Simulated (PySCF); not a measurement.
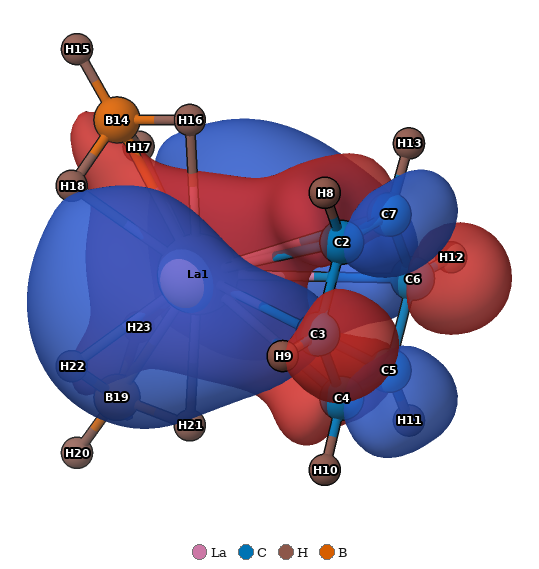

Figure 1: C$_{6}$H$_{14}$B$_{2}$La (charge +1). The LUMO at ±0.05 Å⁻³ᐟ² (red and blue are the two phases), seen at a tilt.

Core potentials replace the inner electrons of La.

These are results of RKS B3LYP, La lcecp-1-SVP with ECP46, C def2-SVP, H def2-SVP, B def2-SVP; non-relativistic Hamiltonian with scalar-relativistic core potentials where named; density fitting (PySCF), not measurements.

```xyz
23

La    0.0000    0.0000   -0.9602
C     1.2196    0.7028    1.8861
C     0.0000    1.4052    1.8820
C    -1.2196    0.7028    1.8861
C    -1.2196   -0.7028    1.8861
C     0.0000   -1.4052    1.8820
C     1.2196   -0.7028    1.8861
H     2.1664    1.2485    1.9098
H     0.0000    2.4986    1.9112
H    -2.1664    1.2485    1.9098
H    -2.1664   -1.2485    1.9098
H     0.0000   -2.4986    1.9112
H     2.1664   -1.2485    1.9098
B     2.1685    0.0000   -2.3307
H     3.1563    0.0000   -3.0103
H     2.3877    0.0000   -1.0961
H     1.4104   -0.9914   -2.5325
H     1.4104    0.9914   -2.5325
B    -2.1685    0.0000   -2.3307
H    -3.1563    0.0000   -3.0103
H    -2.3877    0.0000   -1.0961
H    -1.4104    0.9914   -2.5325
H    -1.4104   -0.9914   -2.5325
```

Describe this orbital and give its energy.

It lies mainly on La1 (about 65 %), C3 (about 5 %) and C6 (about 5 %). Its energy is −7.02 eV.

Time and hardware: a run of the PySCF calculation behind this (23 atoms in its input) needed 16 s on 4 threads of Arm Neoverse V2. The host was shared, so the time is rough.
